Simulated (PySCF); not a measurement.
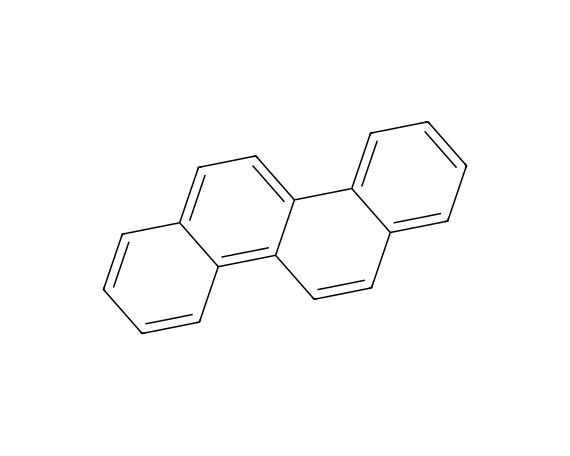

Computed geometry: GFN2-xTB optimisation. No frequency run is at hand to confirm it as a minimum. Properties computed with B3LYP/6-31G* in methanol (IEF-PCM) (PySCF 2.14.0). Excitations: vertical, linear response.

What does the calculation give?

The species is C₁₈H₁₂ (`c1ccc2c(c1)ccc1c3ccccc3ccc21`).
- HOMO energy (Kohn–Sham orbital): −5.57 eV
- LUMO energy (Kohn–Sham orbital): −1.27 eV
- HOMO–LUMO gap: 4.29 eV
- lowest vertical singlet excitation: 3.82 eV
- its oscillator strength: 0.096
- brightest of the 8 lowest singlets: 4.68 eV
- its oscillator strength: 1.24

Cost: the TDDFT B3LYP/6-31G* run behind this (30 atoms in its input) took 70 s on one thread of Arm Neoverse N1, with a peak memory of 0.72 GiB. The host was shared, so the time is rough.
